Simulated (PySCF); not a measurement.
Coordinates of C₆H₁₂F₂GeO, SMILES FC(F)O[C@H]1CC[CH2][GeH2][CH2]1, singlet (Å):

```xyz
22

F      2.3389    -0.5256     1.7871
C      2.5166     0.4327     0.8423
F      3.0875     1.4750     1.4484
O      1.3421     0.8391     0.3272
C      0.8108     0.0792    -0.7630
C      0.2498    -1.2630    -0.2841
C     -0.7646    -1.1715     0.8560
C     -2.0827    -0.4902     0.4848
Ge    -1.7647     1.2890    -0.2771
C     -0.2126     0.9729    -1.4458
H      3.2041     0.0226     0.0760
H      1.6437    -0.1230    -1.4663
H      1.0888    -1.8972     0.0415
H     -0.1970    -1.7690    -1.1581
H     -0.2875    -0.6423     1.6965
H     -0.9648    -2.1930     1.2209
H     -2.6174    -1.0822    -0.2779
H     -2.7505    -0.4244     1.3574
H     -2.9668     1.7760    -1.1133
H     -1.4513     2.3340     0.8080
H      0.2619     1.9163    -1.7535
H     -0.5738     0.4715    -2.3574
```

GIAO shifts, PBE0/pcSseg-1 (IEF-PCM benzene), PySCF, at a PBE0-D3(BJ)/def2-SVP geometry (no frequency check), against CFCl₃ for ¹⁹F and H₂O for ¹⁷O computed at the same level (¹⁹F: this reference is a hard case for the method, so all values can be off together by tens of ppm, and differences between signals are safer; ¹⁷O: a single water molecule, while the usual scale starts at liquid water and gives values some tens of ppm lower). fully decoupled, line heights follow the number of nuclei, widths are arbitrary (no quadrupolar broadening); values of one conformer, averaged over methyl-type rotors and exact or near symmetry; other conformers aren't averaged in.

**Predict the ¹⁹F spectrum.**

2 signals.


| δ (ppm) | nuclei | atoms |
| --- | --- | --- |
| −86.9 | 1 | F1 |
| −96.2 | 1 | F3 |

**Which ¹⁷O signals does it give?**

1 signal.


```
δ (ppm)  nuclei  atoms
  136.4       1     O4
```

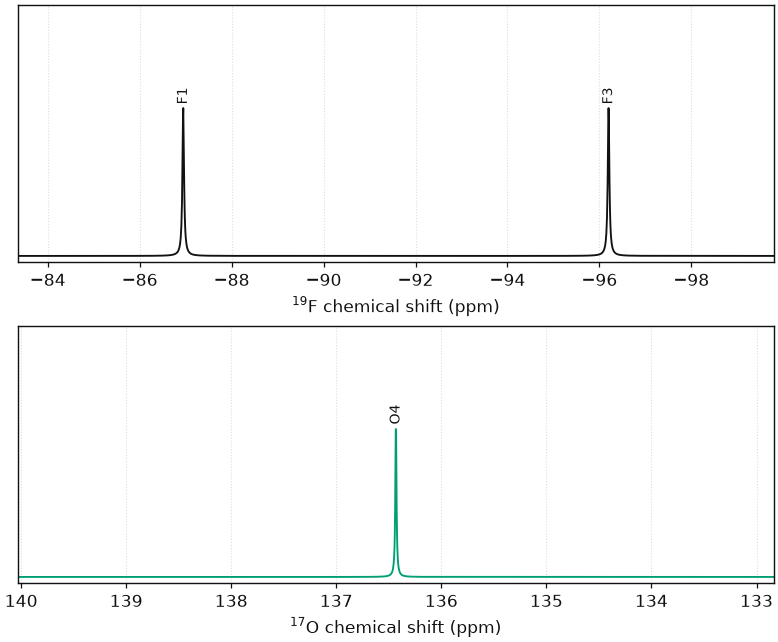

Known limits of this run: relativity, spin-orbit coupling included, is left out, which matters for Ge nuclei and their neighbours.

Timing: the PBE0/pcSseg-1 NMR shielding run behind this (22 atoms in its input) took 58 s of wall time on one thread of AMD EPYC 7R43, with a peak memory of 1.4 GiB. The host was shared with other jobs, which can slow a run.
